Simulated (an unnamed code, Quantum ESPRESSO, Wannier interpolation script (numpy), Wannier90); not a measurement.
# Berry curvature and Hall response of free-standing square Pd monolayer, spacing 2.603 A, part 2 of 3

Aim: the intrinsic anomalous Hall and Nernst conductivities of free-standing square Pd monolayer, spacing 2.603 A, and how far they are converged.

Quantum ESPRESSO and Wannier90; PBE, plane waves, spinors with spin–orbit coupling; Wannier interpolation.

So far. Step 2 (Self-consistent run): The run ends ferromagnetic, in the typed pattern.

In doubt: a PseudoDojo file used here is known to give poor structures and forces, which bears on pressures, cells, forces and phonons.

## (7) Check of the interpolation

Level of this step: PBE plane-wave DFT on spinors with spin-orbit coupling, PseudoDojo norm-conserving fully relativistic potentials; Wannier interpolation (Wannier90).

Before any sum the model is held against the path.

w.win reads:

```
(the same file with)
geninterp = true
```

Command:

```console
$ OMP_NUM_THREADS=1 postw90.x w > geninterp.out
```

The log of the run:

```text
[excerpt: banners, tables of k-points and intermediate centres left out]
                                    SYSTEM
                                    ------
                              Lattice Vectors (Ang)
                    a_1     2.603000   0.000000   0.000000
                    a_2     0.000000   2.603000   0.000000
                    a_3     0.000000   0.000000  14.000000
                   Unit Cell Volume:      94.85853  (Ang^3)
                        Reciprocal-Space Vectors (Ang^-1)
                    b_1     2.413825   0.000000   0.000000
                    b_2     0.000000   2.413825   0.000000
                    b_3     0.000000   0.000000   0.448799
 *----------------------------------------------------------------------------*
 |   Site       Fractional Coordinate          Cartesian Coordinate (Ang)     |
 +----------------------------------------------------------------------------+
 | pd   1   0.00000   0.00000   0.50000   |    0.00000   0.00000   7.00000    |
 *----------------------------------------------------------------------------*
 *-------------------------------- POSTW90 -----------------------------------*
 |  Number of Wannier Functions               :                18             |
 |  Number of electrons per state             :                 1             |
 |  Scissor shift applied to conduction bands :             0.000             |
 |  Number of valence bands                   :       not defined             |
 |  Fermi energy (eV)                         :             0.000             |
 |  Output verbosity (1=low, 5=high)          :                 1             |
 |  Timing Level (1=low, 5=high)              :                 1             |
 |  Optimisation (0=memory, 3=speed)          :                 3             |
[... cut ...]
 *----------------------------------------------------------------------------*
 *----------------------------------------------------------------------------*
 *------------------------Generic Band Interpolation--------------------------*
 |  Compute Properties at given k-points      :                 T             |
 |  Calculate band gradients                  :                 F             |
 |  Write data into a single file             :                 T             |
 *----------------------------------------------------------------------------*
 *---------------------------------- K-MESH ----------------------------------*
 +----------------------------------------------------------------------------+
 |                    Distance to Nearest-Neighbour Shells                    |
 |                    ------------------------------------                    |
 |          Shell             Distance (Ang^-1)          Multiplicity         |
 |          -----             -----------------          ------------         |
 +----------------------------------------------------------------------------+
 | The b-vectors are chosen automatically                                     |
 | The following shells are used:                       1,  2                 |
 +----------------------------------------------------------------------------+
 |                        Shell   # Nearest-Neighbours                        |
 |                        -----   --------------------                        |
 |                          1               2                                 |
 |                          2               4                                 |
 +----------------------------------------------------------------------------+
 | Completeness relation is fully satisfied [Eq. (B1), PRB 56, 12847 (1997)]  |
 +----------------------------------------------------------------------------+
 |                  b_k Vectors (Ang^-1) and Weights (Ang^2)                  |
 |                  ----------------------------------------                  |
 |            No.         b_k(x)      b_k(y)      b_k(z)        w_b           |
 |            ---        --------------------------------     --------        |
 +----------------------------------------------------------------------------+
 |                           b_k Directions (Ang^-1)                          |
 |                           -----------------------                          |
 |            No.           x           y           z                         |
 |            ---        --------------------------------                     |
 +----------------------------------------------------------------------------+
 Reading restart information from file w.chk :
 written on   at 20:48:03 ... done
 *---------------------------------------------------------------------------*
 |                      Generic Band Interpolation routines                  |
 *---------------------------------------------------------------------------*
 |                                All done.                                  |
 *---------------------------------------------------------------------------*
 All done: postw90 exiting
```

Wannier model against the run's bands. The electronic bands at the labelled points (eV, zero at the Fermi level; # counts the bands kept):

```csv
point,#7,#8,#9,#10,#11,#12,#13,#14
Γ,-0.41,-0.26,-0.11,-0.05,0.27,0.49,2.21,2.23
X,-0.61,-0.48,-0.06,0.23,3.17,3.20,6.09,6.21
M,-0.25,-0.10,1.33,1.56,8.39,8.44,8.93,8.99
Γ,-0.41,-0.26,-0.11,-0.05,0.27,0.49,2.21,2.23
```

The same for DFT:

```csv
point,#7,#8,#9,#10,#11,#12,#13,#14
Γ,-0.41,-0.26,-0.11,-0.05,0.27,0.49,2.21,2.23
X,-0.60,-0.47,-0.06,0.23,2.67,2.69,6.04,6.16
M,-0.24,-0.09,1.33,1.56,7.84,7.89,8.34,8.39
Γ,-0.41,-0.26,-0.11,-0.05,0.27,0.49,2.21,2.23
```

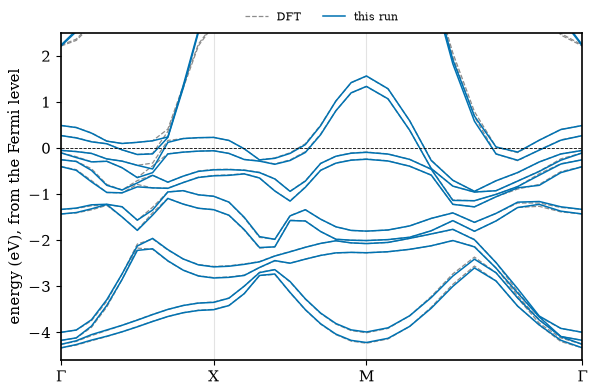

Electronic bands along the path; dashed: DFT.

Numbers from this step:

| Property | Result |
| --- | --- |
| miss along the path near the Fermi energy, r.m.s. | 0.0202 eV |
| miss along the path near the Fermi energy, largest | 0.1708 eV |

## (8) Hall conductivity by postw90

postw90 sums the same curvature point by point at zero temperature, here on a coarse mesh as a check of size and sign.

w.win reads:

```
(the same file with)
berry = true
berry_task = ahc
berry_kmesh = 60 60 1
berry_curv_adpt_kmesh = 3
berry_curv_adpt_kmesh_thresh = 100
fermi_energy_min = -2.7911
fermi_energy_max = -0.7911
fermi_energy_step = 0.1
```

Command:

```console
$ OMP_NUM_THREADS=1 mpirun -n 2 postw90.x w > ahc.out
```

The log of the run:

```text
[excerpt: banners, tables of k-points and intermediate centres left out]
                                    SYSTEM
                                    ------
                              Lattice Vectors (Ang)
                    a_1     2.603000   0.000000   0.000000
                    a_2     0.000000   2.603000   0.000000
                    a_3     0.000000   0.000000  14.000000
                   Unit Cell Volume:      94.85853  (Ang^3)
                        Reciprocal-Space Vectors (Ang^-1)
                    b_1     2.413825   0.000000   0.000000
                    b_2     0.000000   2.413825   0.000000
                    b_3     0.000000   0.000000   0.448799
 *----------------------------------------------------------------------------*
 |   Site       Fractional Coordinate          Cartesian Coordinate (Ang)     |
 +----------------------------------------------------------------------------+
 | pd   1   0.00000   0.00000   0.50000   |    0.00000   0.00000   7.00000    |
 *----------------------------------------------------------------------------*
 *-------------------------------- POSTW90 -----------------------------------*
 |  Number of Wannier Functions               :                18             |
 |  Number of electrons per state             :                 1             |
 |  Scissor shift applied to conduction bands :             0.000             |
 |  Number of valence bands                   :       not defined             |
 |  Fermi energy     :      21 steps from   -2.791 to   -0.791 eV             |
 |  Output verbosity (1=low, 5=high)          :                 1             |
 |  Timing Level (1=low, 5=high)              :                 1             |
 |  Optimisation (0=memory, 3=speed)          :                 3             |
[... cut ...]
 ==========    -0.0000     0.0000   181.9320
 Fermi energy (ev):   -1.7911
  Points triggering refinement:    0( 0.00%)
 AHC (S/cm)       x          y          z
 ==========    -0.0000     0.0000   135.2787
 Fermi energy (ev):   -1.6911
  Points triggering refinement:    0( 0.00%)
 AHC (S/cm)       x          y          z
 ==========    -0.0000     0.0000   108.9104
 Fermi energy (ev):   -1.5911
  Points triggering refinement:   12( 0.33%)
 AHC (S/cm)       x          y          z
 ==========    -0.0000     0.0000   110.8605
 Fermi energy (ev):   -1.4911
  Points triggering refinement:    0( 0.00%)
 AHC (S/cm)       x          y          z
 ==========    -0.0000     0.0000    11.4619
 Fermi energy (ev):   -1.3911
  Points triggering refinement:    0( 0.00%)
 AHC (S/cm)       x          y          z
 ==========    -0.0000     0.0000     8.1080
 Fermi energy (ev):   -1.2911
  Points triggering refinement:    0( 0.00%)
 AHC (S/cm)       x          y          z
 ==========    -0.0000     0.0000     8.7323
 Fermi energy (ev):   -1.1911
  Points triggering refinement:    0( 0.00%)
 AHC (S/cm)       x          y          z
 ==========    -0.0000     0.0000     3.5691
 Fermi energy (ev):   -1.0911
  Points triggering refinement:    0( 0.00%)
 AHC (S/cm)       x          y          z
 ==========    -0.0000     0.0000     3.1474
 Fermi energy (ev):   -0.9911
  Points triggering refinement:    0( 0.00%)
 AHC (S/cm)       x          y          z
 ==========    -0.0000     0.0000     2.8329
 Fermi energy (ev):   -0.8911
  Points triggering refinement:    0( 0.00%)
 AHC (S/cm)       x          y          z
 ==========    -0.0000     0.0000     2.4673
 Fermi energy (ev):   -0.7911
  Points triggering refinement:    0( 0.00%)
 AHC (S/cm)       x          y          z
 ==========    -0.0000     0.0000     2.2447
 All done: postw90 exiting
```

T = 0 K, mesh [60, 60, 1]. The anomalous Hall conductivity, xy by shift of the Fermi energy, zero at the Fermi energy typed for the model:

```csv
shift of the Fermi energy (eV),"anomalous Hall conductivity, xy (e²/h)"
-1.000,-0.172
-0.900,0.669
-0.800,0.374
-0.700,-0.841
-0.600,1.07
-0.500,1.20
-0.400,-0.295
-0.300,-0.537
-0.200,-0.49
-0.100,0.657
0.000,0.489
0.100,0.394
0.200,0.401
0.300,0.042
0.400,0.029
0.500,0.031
0.600,0.013
0.700,0.011
0.800,0.01
0.900,0.009
1.000,0.008
```

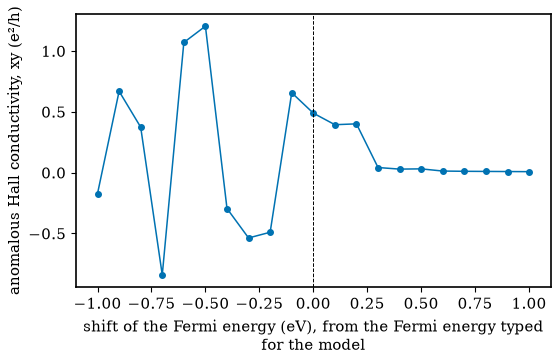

Anomalous Hall conductivity, xy, plotted against shift of the Fermi energy.

The scan is centred on the Fermi energy typed for the model. At zero temperature and on this coarse mesh it is a rough check: at zero shift it gives 0.489 against 0.439 from the script's dense sum.

## (9) Berry-phase sums

Now the model is summed over the zone. Several meshes show the convergence; the finer ones use the symmetry of the state to skip equivalent points.

A script takes Wannier90's subspace and gauge as they are, with no iterations of its own, and reads the exact spin matrices. Pairs of states closer than 0.02 eV are damped in the spin and orbital sums (the key broadening serves the optics alone). Meshes are rounded to multiples of the Wannier mesh, and the results are averaged over the point group, which imposes its zeros and equalities. The cell holds 14.0 Å along the normal, vacuum included. Logs give S/cm of that cell; tables and results give the sheet's conductance, and components with a current or field along the normal have no meaning. The axis is that of the majority spin, which the programs print as a positive magnetization.

berry.in reads:

```
seed = w
model = wannier90
reduce_mesh = true
fermi_energy = -1.79113
temperature = 300
threads = 2
electrons = 10
moments = -0.000 -0.000 0.327
meshes = 65 65 1  135 135 1  200 200 1
outer_window = -6.33 27.65
frozen_window = -6.33 1.21
broadening = 0.1
plane = -0.5 -0.5 -0.0  1 0 0  0 1 0
plane_points = 61
node_window = 0.2
node_mesh = 14
```

Command:

```console
$ python berry.py berry.in
```

The log of the run:

```text
Wannier interpolation of Berry-phase quantities

 bands 81, functions 18, k-points 25 (5 5 1), neighbours 6
 states in the outer window: 58 to 80; frozen: 10 to 14
 subspace: Omega_I = 16.6017 A^2 [...]; least singular value of the projections 1.47e-01; [...]; share on the trial orbitals 0.9858
 total spread 26.5699 A^2
   n      centre (A)                     spread (A^2)
   1    0.0000    0.0000    7.0000     2.1044
   2    0.0000    0.0000    7.0000     2.1149
   3    0.0000    0.0000    7.0000     2.4297
   4    0.0000    0.0000    7.0000     2.4394
   5    0.0000    0.0000    7.0000     2.5233
   6    0.0000    0.0000    7.0000     2.5372
[...]
sums are averaged over 16 operations of the point group (8 with time reversal)
 Fermi level of the model for 10 electrons at 300 K: -1.7900 eV (+1 meV from the typed one)
 model ready after 1 s

 anomalous Hall conductivity at the Fermi level (S/cm)
   mesh            T = 0: yz          zx          xy    |  T: yz          zx          xy       seconds   points summed
   65   65    1          0.0         0.0       129.1  |         0.0         0.0       121.8       1.1      4225
  135  135    1          0.0         0.0       128.7  |         0.0         0.0       121.8       0.7      2625
  200  200    1          0.0         0.0       119.3  |         0.0         0.0       121.4       1.4      5775
 mesh 65 65 1: spin Hall z:xy x:yz y:zx     -52.8      -1.4       7.7; orbital    -157.0    -217.2    -721.8; Nernst   0.000   0.000  -0.341
 mesh 135 135 1: spin Hall z:xy x:yz y:zx     -52.8      -1.4       7.7; orbital    -157.1    -217.2    -721.9; Nernst   0.000   0.000  -0.339
 mesh 200 200 1: spin Hall z:xy x:yz y:zx     -52.9      -1.4       7.7; orbital    -157.2    -217.2    -722.1; Nernst   0.000   0.000  -0.335
 largest part removed by the averaging on the shifted mesh 65 65 1 (noise of model and mesh): ahc 0, shc 0, ohc 2

 at the Fermi level, T = 300 K: states below 10.000, density of states 2.136 /eV a cell
 anomalous Nernst conductivity yz zx xy (A/(m K)):     0.000     0.000    -0.335
 plasma energies xx yy zz (eV):    3.430    3.430    0.000
 spin moment of the model (muB):    0.000    0.000    0.343
 orbital moment about the atoms (muB):   0.0000   0.0000   0.0578
 spin Hall conductivity ((hbar/e) S/cm); rows current, columns field
   x         0.0        0.0        0.0
             0.0        0.0       -1.4
             0.0       -7.7        0.0
   y         0.0        0.0        1.4
             0.0        0.0        0.0
             7.7        0.0        0.0
   z         0.0      -52.9        0.0
            52.9        0.0        0.0
             0.0        0.0        0.0
 orbital (atom-centred) Hall conductivity ((hbar/e) S/cm); rows current, columns field
   x         0.0        0.0        0.0
             0.0        0.0     -217.2
             0.0      722.1        0.0
   y         0.0        0.0      217.2
             0.0        0.0        0.0
          -722.1        0.0        0.0
   z         0.0     -157.2        0.0
           157.2        0.0        0.0
             0.0        0.0        0.0
[...]
curvature map on 61 x 61 points: largest |Omega| x y z (A^2)        0.0        0.0       35.1

 touching points of neighbouring bands within 0.2 eV: 10 found (0 s; the search isn't exhaustive)
    k (fractional)              lower band  E-EF (eV)  Chern number
   0.0808  -0.1926   0.0000       11      -0.093 line or unresolved
  -0.1926   0.0808   0.0000       11      -0.093 line or unresolved
   0.0135   0.1660   0.0000       11       0.081 line or unresolved
   0.1660   0.0135   0.0000       11       0.081 line or unresolved
   0.0930   0.2889   0.0000       11      -0.064 line or unresolved
   0.2889   0.0930   0.0000       11      -0.064 line or unresolved
  -0.0654  -0.1827   0.0000       11      -0.037 line or unresolved
  -0.1827  -0.0654   0.0000       11      -0.037 line or unresolved
  -0.1734   0.0443   0.0000       11       0.027 line or unresolved
   0.0444  -0.1734   0.0000       11       0.027 line or unresolved

 done after 5 s
```

Run time: 5.1 s. Hardware: 2 threads; peak memory 0.13 GiB; 8.6 s of CPU time.

The model follows the run's bands within 1.5 eV of the Fermi energy to 20 meV r.m.s. and 171 meV at worst, inside the 50 and 400 meV that were set as limits.

On the meshes from coarse to fine the Hall conductance at 300 K reads 0.440, 0.440 and 0.439 e²/h. The last step changes it by under 1 %, so at the Fermi energy the sum has settled for this model.

On the meshes from coarse to fine the spin Hall component z:xy at 300 K reads -0.191, -0.191 and -0.191 (hbar/e) e²/h. The last step changes it by under 1 %, so at the Fermi energy the sum has settled for this model.

T = 300 K, mesh [200, 200, 1]. Anomalous Hall conductivity, xy against shift of the Fermi energy, zero at the neutral filling:

```csv
shift of the Fermi energy (eV),"anomalous Hall conductivity, xy (e²/h)"
-1.50,0.124
-1.25,-0.89
-1.00,-0.023
-0.75,-0.499
-0.50,0.491
-0.25,-0.58
0.00,0.439
0.25,0.214
0.50,0.021
0.75,0.011
1.00,0.008
1.25,0.006
1.50,0.007
```

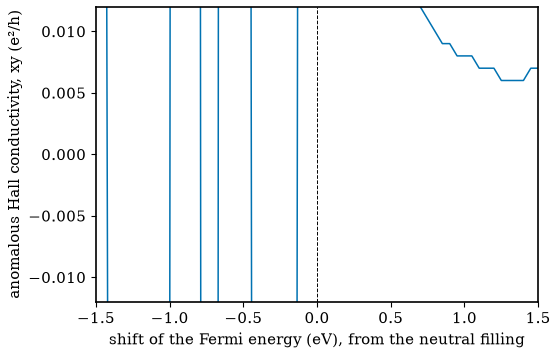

Anomalous Hall conductivity, xy, plotted against shift of the Fermi energy. Below 1 eV the curve runs off the scale.

Bands and moments of 0 K. Anomalous Nernst conductivity, xy against T:

```csv
T (K),"anomalous Nernst conductivity, xy (nA/K)"
50,-0.123
100,-0.216
150,-0.294
200,-0.354
300,-0.469
400,-0.627
500,-0.808
```

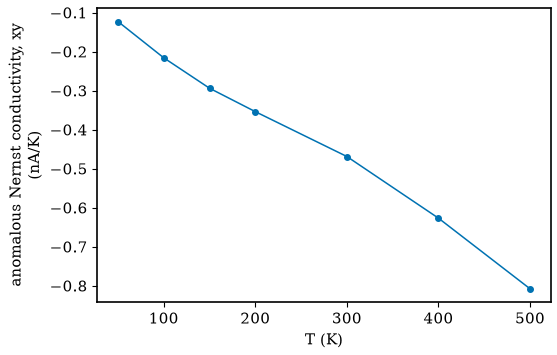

Anomalous Nernst conductivity, xy, plotted against T.

T = 300 K, mesh [200, 200, 1]. The spin Hall conductivity, z:xy by shift of the Fermi energy, zero at the neutral filling:

```csv
shift of the Fermi energy (eV),"spin Hall conductivity, z:xy ((hbar/e) e²/h)"
-1.50,0.258
-1.25,0.879
-1.00,1.98
-0.75,1.64
-0.50,0.653
-0.25,-0.452
0.00,-0.191
0.25,-0.108
0.50,0.036
0.75,0.051
1.00,0.053
1.25,0.054
1.50,0.052
```

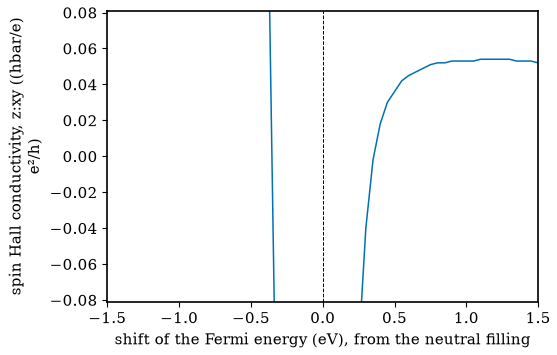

Spin Hall conductivity, z:xy, plotted against shift of the Fermi energy. Below 1 eV the curve runs off the scale.

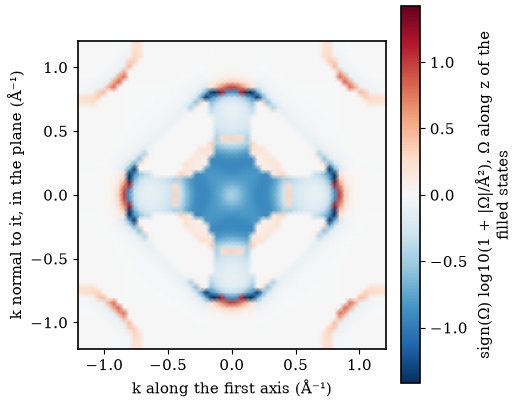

Sign(Ω) log10(1 + |Ω|/Å²), Ω along z of the filled states over k along [1.0, 0.0, 0.0] and k along [0.0, 1.0, 0.0].

(Part 2 of 3 ends here.)

[Logs and program files are shortened in this print: banners, set-up blocks, solver, clock and traceback lines can be left out without a mark of their own.]

[Logs are printed without paths, hosts, clocks, repeated set-up lines and the standing remarks that a program may print on its own settings, such as how far it seeks lower states.]

[Hosts, paths, dates, database ids (printed as entryN), source tags and the programs' standing remarks are cut or masked in the printed files.]

[Where a cell is said to come from a database of computed structures, the database is the Materials Project.]

[Lattice constants of own cells that a recipe calls measured were typed without a cited source.]

[This study's Quantum ESPRESSO runs used version 7.5.]
